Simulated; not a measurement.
# C2FNSe: harmonic frequencies at the relaxed geometry from a Python script

At which frequencies does C2FNSe vibrate? Wanted for C2FNSe: harmonic frequencies at the relaxed geometry. SMILES: N#CC(F)=[Se].

All numbers are computed with an electronic-structure code through its Python package. Level of theory: PBE/def2-SVP.

## Step 1: Starting point

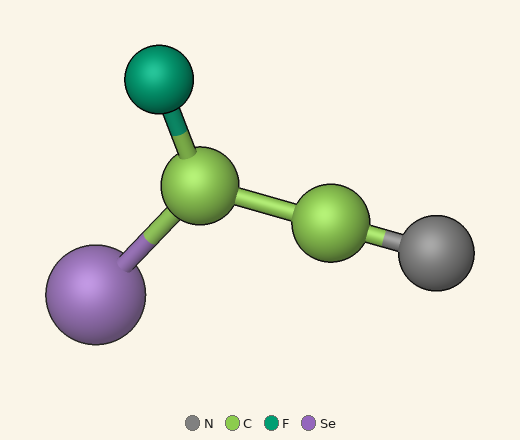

The starting structure, viewed from a chosen angle; nitrogen grey, carbon green, fluorine teal, selenium purple.

The script holds or builds the structure itself.

## Step 2: The code

Contents of freq_c2fnse.py:

```python
import itertools

import dft as az
from ase.data import atomic_numbers, covalent_radii
import numpy as np


def main() -> None:
    system = (
        az.Crystal.molecule()
        .atom('N', (2.0453, -0.4142, -0.0394))
        .atom('C', (0.9249, -0.1256, -0.016))
        .atom('C', (-0.4644, 0.2323, 0.013))
        .atom('F', (-0.8271, 1.5367, 0.056))
        .atom('Se', (-1.6786, -1.2293, -0.0135))
    )

    setup = system.calculation().basis(gaussian='def2-SVP').functional('PBE').accuracy('medium')
    symbols = [site.symbol for site in system.cartesian_sites]
    start = np.array([site.position_ang for site in system.cartesian_sites], dtype=float)
    data = setup.relax(force_tolerance=0.003).run(threads=1, pin='off').report
    end = np.array(data['positions_ang'])

    radius = [covalent_radii[atomic_numbers[s]] for s in symbols]
    span = lambda where, i, j: np.linalg.norm(where[i] - where[j])
    bonded = [(i, j) for i, j in itertools.combinations(range(len(symbols)), 2) if min(span(start, i, j), span(end, i, j)) < 1.2 * (radius[i] + radius[j])]
    print('pair        before    after (A)')
    for i, j in bonded:
        print(f'{symbols[i]}{i}-{symbols[j]}{j}'.ljust(10), f'{span(start, i, j):8.4f} {span(end, i, j):8.4f}')
    for first, second in list(itertools.combinations(bonded, 2)):
        shared = set(first) & set(second)
        if shared and symbols[(j := shared.pop())] != 'H':
            i, k = sorted((set(first) | set(second)) - {j})
            u, v = end[i] - end[j], end[k] - end[j]
            angle = np.degrees(np.arccos(np.clip(u @ v / np.linalg.norm(u) / np.linalg.norm(v), -1, 1)))
            print(f'final angle {symbols[i]}{i}-{symbols[j]}{j}-{symbols[k]}{k}: {angle:.2f} deg')

    minimum = az.Crystal.molecule()
    for symbol, place in zip(symbols, end):
        minimum = minimum.atom(symbol, place.tolist())
    vibrating = (
        minimum.calculation()
        .basis(gaussian='def2-SVP')
        .functional('PBE')
        .accuracy('medium')
        .phonons(temperatures=(100, 500, 100))
    )
    vib = vibrating.run(threads=1, pin='off').report['vibrations']
    sums = vib['harmonic_sums']
    modes = [m['omega_inv_cm'] for m in sums['modes_at_gamma'] if m['rigid_motion'] == 'no']
    print('frequencies (1/cm):', ' '.join(f'{w:.0f}' for w in modes))
    print('imaginary modes:', sum(w < 0 for w in modes), ' zero-point energy:', round(sums['zero_point_energy_ev'], 4), 'eV')
    print('T (K)   F_vib (eV)   S_vib (meV/K)   C_vib (meV/K)')
    for row in zip(sums['temperatures_k'], sums['vibrational_free_energy_ev'], vib['entropy_ev_per_k'], vib['heat_capacity_ev_per_k']):
        print(f'{row[0]:6.1f} {row[1]:11.4f} {1000 * row[2]:13.4f} {1000 * row[3]:15.4f}')


if __name__ == '__main__':
    main()
```

## Step 3: Running it

Run with:

```console
> python freq_c2fnse.py
```

Standard output:

```text
pair        before    after (A)
N0-C1        1.1572   1.1768
C1-C2        1.4350   1.4315
C2-F3        1.3546   1.3371
C2-Se4       1.9003   1.7659
final angle N0-C1-C2: 179.25 deg
final angle C1-C2-F3: 112.70 deg
final angle C1-C2-Se4: 123.51 deg
final angle F3-C2-Se4: 123.78 deg
frequencies (1/cm): 158 272 347 478 597 640 1151 1182 2237
imaginary modes: 0  zero-point energy: 0.4378 eV
T (K)   F_vib (eV)   S_vib (meV/K)   C_vib (meV/K)
 100.0      0.4366        0.0451          0.1055
 200.0      0.4260        0.1716          0.2719
 300.0      0.4021        0.3057          0.3897
 400.0      0.3652        0.4297          0.4719
 500.0      0.3166        0.5417          0.5313
```

It took 49 s on 1 thread of AMD EPYC 7B13 (Zen 3), shared host; peak memory 0.21 GiB.

## Step 4: The runs side by side

One row for each of the 2 runs:

| run | kind of run | energy from run 2 (eV) | SCF cycles in all | CPU time (s) |
| --- | --- | --- | --- | --- |
| 1 | relaxation | 0.0000 | 75 | 14 |
| 2 | phonons | 0.0000 | 219 | 34 |

## Step 5: Path of the relaxation of run 1

The steps of the relaxation:

```csv
step,E - E(step 1) (eV),largest force component (eV/Å)
1,0.0000,2.8479
2,-0.2906,0.9632
3,-0.3236,0.2680
4,-0.3214,0.3278
5,-0.3255,0.1449
6,-0.3273,0.0228
7,-0.3274,0.0021
```

Step 1 is the start. Step 4 was tried and not accepted.

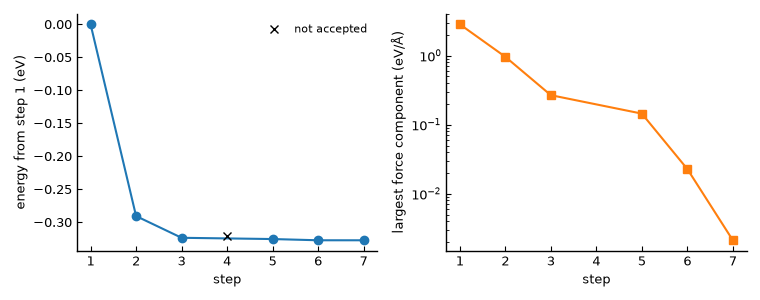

Energy and largest force along the relaxation.

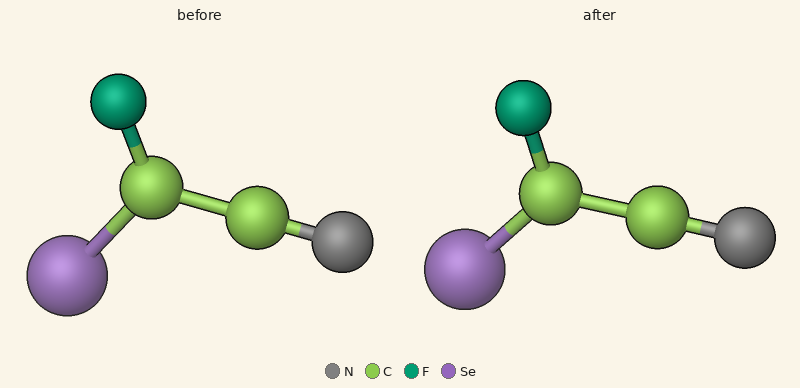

Before and after, at one scale.

Before: Bond lengths: N1–C2 1.157 Å, C2–C3 1.435 Å, C3–F4 1.355 Å, C3–Se5 1.900 Å. Angles: N1–C2–C3 180.0°, C2–C3–F4 120.0°, C2–C3–Se5 115.2°, F4–C3–Se5 124.8°.

After: Bond lengths: N1–C2 1.177 Å, C2–C3 1.431 Å, C3–F4 1.337 Å, C3–Se5 1.766 Å. Angles: N1–C2–C3 179.3°, C2–C3–F4 112.7°, C2–C3–Se5 123.5°, F4–C3–Se5 123.8°.

## Step 6: Harmonic frequencies

Frequencies (cm⁻¹; negative: imaginary): 158, 272, 347, 478, 597, 640, 1151, 1182, 2237.

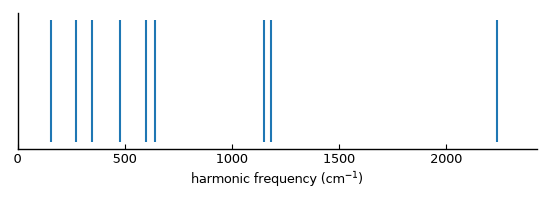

The harmonic frequencies as lines of equal height (no intensities).

## Step 7: Results

```
                             quantity        value
                        runs compared            2
     moves of the relaxation of run 1            5
               energy gained in run 1     0.327 eV
last largest force component of run 1  0.0021 eV/Å
                    highest frequency    2237 cm⁻¹
                      imaginary modes            0
                    zero-point energy     0.438 eV
```

**Reading.** Run 1: The relaxation took 5 moves; the largest shift is 0.106 Å, of atom 5 (Se). All frequencies are real, so the geometry is a minimum. The values are harmonic; measured fundamentals also hold anharmonic shifts, mostly downward for stretches. The frequencies are harmonic and unscaled, in a modest basis.
